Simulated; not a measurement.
**C3H6O2 (ethyl formate): wB97X/6-31G(d) (spherical functions)**

What is the electronic atomisation energy of C3H6O2 (ethyl formate) at wB97X/6-31G* (spherical functions)? 

The calculation is run with an electronic-structure code.

47 further runs of the same task are left out: 47 set aside as unsound or not needed.

## 1. The molecule

C3H6O2: 11 atoms, total charge 0, spin state singlet. As SMILES, `CCOC=O`. The coordinates come from a PBE0-D4/def2-TZVP relaxation. This is one conformer, not always the lowest.

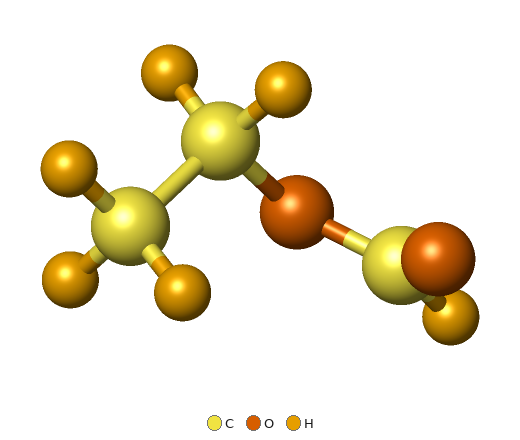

The structure, seen from a chosen angle (carbon yellow, oxygen orange, hydrogen amber).

## 2. A single-point energy at wB97X/6-31G(d) (spherical functions)

File job.yaml:

```yaml
crystal:
  periodic: [false, false, false]
  atoms:
    - symbol: C
      position_ang: [-0.299500, -0.524900, 1.232400]
    - symbol: C
      position_ang: [0.160800, 0.664100, 0.426200]
    - symbol: O
      position_ang: [-0.490700, 0.711500, -0.855000]
    - symbol: C
      position_ang: [0.057300, -0.014800, -1.824100]
    - symbol: O
      position_ang: [1.038300, -0.694200, -1.733000]
    - symbol: H
      position_ang: [0.156600, -0.494600, 2.224600]
    - symbol: H
      position_ang: [-0.004700, -1.457900, 0.750600]
    - symbol: H
      position_ang: [-1.384300, -0.515300, 1.354300]
    - symbol: H
      position_ang: [1.240500, 0.642300, 0.270000]
    - symbol: H
      position_ang: [-0.114700, 1.603600, 0.905800]
    - symbol: H
      position_ang: [-0.534200, 0.107100, -2.743600]
basis:
  gaussian: {orbitals: 6-31G_st_-spherical.json}
hamiltonian: {xc: {name: wB97X}}
accuracy: high
output: {orbitals: {seedname: orbitals}}
```

The basis set 6-31G* is read from a file made from the Basis Set Exchange's data (not shown).

On the command line:

```bash
$ dft run job.yaml --threads 1 --pin off --max-ram 3480MiB --events-out events.jsonl --progress --plain --runs-dir runs
```

The log of the run:

```text
Warning: RAYON_NUM_THREADS=1 ignored (pool sized by the plan → 1); use --threads N
Functional definition: wB97X
  name "wB97X"
  parameter omega = 0.3/bohr
  parameter cx = 0.157706
  parameter cx1 = 0.726479
  parameter cx2 = 1.04760
  parameter cx3 = -5.70635
  parameter cx4 = 13.2794
  parameter css1 = -4.33879
  parameter css2 = 18.2308
  parameter css3 = -31.7430
  parameter css4 = 17.2901
  parameter cos1 = 2.37031
  parameter cos2 = -11.3995
  parameter cos3 = 6.58405
  parameter cos4 = -3.78132
  exchange = spin_sum(e_x_unif_sr(omega)*poly(b97_u_x, 1 - cx, cx1, cx2, cx3, cx4)) + cx*exact_x_sr(omega)
      + exact_x_lr(omega)
  correlation = spin_sum(e_c_pw_same_spin*poly(b97_u_same, 1, css1, css2, css3, css4))
      + integral(e_c_pw_opposite_spin*poly(b97_u_opposite, 1, cos1, cos2, cos3, cos4))
2015 factors; integrals over basis functions are off by at most 3.3e-9 eV
339 factors; integrals over basis functions are off by at most 2.3e-9 eV
mean field evaluation 1: about -7296.5273 eV, gradient 4.8e1 eV
mean field evaluation 2: about -7295.8851 eV, gradient 5.5e1 eV
mean field evaluation 4: about -7300.8234 eV, gradient 2.9e0 eV
mean field evaluation 8: about -7301.0540 eV, gradient 1.7e-1 eV
mean field evaluation 16: about -7301.0541 eV, gradient 9.0e-5 eV
mean field -7301.05411582 eV, -268.3087899243 hartree, gradient 5.8e-8 eV, S^2 0.000000; 0 other end points of the search recorded, 0 dependent functions left out
reference -7301.05411376 eV, -268.3087898486 hartree; 20, 20 occupied and 62, 62 virtual orbitals, 2015 factors
Total energy: -7301.05411376 eV, -268.3087898486 hartree
```

It took 30 s on 1 thread of Arm Neoverse V1, shared host; peak memory 0.48 GiB.

## 3. The C atom at the same level

File input.yaml:

```yaml
crystal:
  periodic: [false, false, false]
  atoms:
    - {symbol: C, position_ang: [0.000000, 0.000000, 0.000000]}
basis:
  gaussian:
    orbitals: 6-31G_st_-spherical.json
hamiltonian:
  xc: {name: wB97X}
magnetization:
  spin_polarized: true
  initial_magnetization: 2
accuracy: high
```

The basis set 6-31G* is read from a file made from the Basis Set Exchange's data (not shown).

Run the same way, it converges to -37.83308 Eh (log not shown).

## 4. The H atom, same level

File in.yaml:

```yaml
crystal:
  periodic: [false, false, false]
  atoms:
    - symbol: H
      position_ang: [0.000000, 0.000000, 0.000000]
basis:
  gaussian:
    orbitals: "6-31G*"
magnetization:
  spin_polarized: true
  initial_magnetization: 1
hamiltonian:
  xc: {name: wB97X}
accuracy: high
```

On the command line:

```bash
$ dft run in.yaml --threads 1 --pin off --max-ram 3480MiB --events-out events.jsonl --progress --plain --runs-dir runs
```

The log of the run, shortened:

```text
Warning: RAYON_NUM_THREADS=1 ignored (pool sized by the plan → 1); use --threads N
Functional definition: wB97X
  name "wB97X"
[...]
      + exact_x_lr(omega)
[...]
      + integral(e_c_pw_opposite_spin*poly(b97_u_opposite, 1, cos1, cos2, cos3, cos4))
3 factors; integrals over basis functions are off by at most 5.4e-10 eV
3 factors; integrals over basis functions are off by at most 5.2e-10 eV
[...]
mean field -13.58722251 eV, -0.4993212176 hartree, gradient 4.4e-9 eV, S^2 0.750000; 0 other end points of the search recorded, 0 dependent functions left out
reference -13.58722266 eV, -0.4993212230 hartree; 1, 0 occupied and 1, 2 virtual orbitals, 3 factors
Total energy: -13.58722266 eV, -0.4993212230 hartree
```

Run time: 0.46 s. Hardware: 1 thread of Arm Neoverse V1, shared host; peak memory 0.09 GiB.

## 5. The O atom, same level

File in.yaml:

```yaml
crystal:
  periodic: [false, false, false]
  atoms:
    - {symbol: O, position_ang: [0.000000, 0.000000, 0.000000]}
basis:
  gaussian: {orbitals: 6-31G_st_-spherical.json}
hamiltonian: {xc: {name: wB97X}}
magnetization: {spin_polarized: true, initial_magnetization: 2}
accuracy: high
```

The basis set 6-31G* is read from a file made from the Basis Set Exchange's data (not shown).

On the command line:

```bash
$ dft run in.yaml --threads 1 --pin off --max-ram 3480MiB --events-out events.jsonl --progress --plain --runs-dir runs
```

The log of the run, shortened:

```text
Warning: RAYON_NUM_THREADS=1 ignored (pool sized by the plan → 1); use --threads N
Functional definition: wB97X
  name "wB97X"
[...]
      + exact_x_lr(omega)
[...]
      + integral(e_c_pw_opposite_spin*poly(b97_u_opposite, 1, cos1, cos2, cos3, cos4))
96 factors; integrals over basis functions are off by at most 1.3e-9 eV
51 factors; integrals over basis functions are off by at most 1.6e-9 eV
[...]
mean field -2041.98227275 eV, -75.0414644181 hartree, gradient 3.4e-8 eV, S^2 2.003205; 0 other end points of the search recorded, 0 dependent functions left out
reference -2041.98227236 eV, -75.0414644041 hartree; 5, 3 occupied and 9, 11 virtual orbitals, 96 factors
Total energy: -2041.98227236 eV, -75.0414644041 hartree
```

It took 1.3 s on 1 thread of Arm Neoverse V1, shared host; peak memory 0.13 GiB.

## 6. What came out

Level: wB97X/6-31G* (spherical functions).

| quantity | value |
| --- | --- |
| molecule: total energy | -268.30879 Eh |
| molecule: HOMO energy | -10.44 eV |
| molecule: LUMO energy | 3.04 eV |
| molecule: HOMO–LUMO gap | 13.48 eV |
| C atom: total energy | -37.83308 Eh |
| C atom: ⟨S²⟩ | 2.004 |
| H atom: total energy | -0.49932 Eh |
| H atom: ⟨S²⟩ | 0.750 |
| O atom: total energy | -75.04146 Eh |
| O atom: ⟨S²⟩ | 2.003 |
| electronic atomisation energy | 47.095 eV |

Taking the molecule apart into free atoms costs 47.09 eV (1086 kcal/mol), before zero-point energy and without spin-orbit coupling.
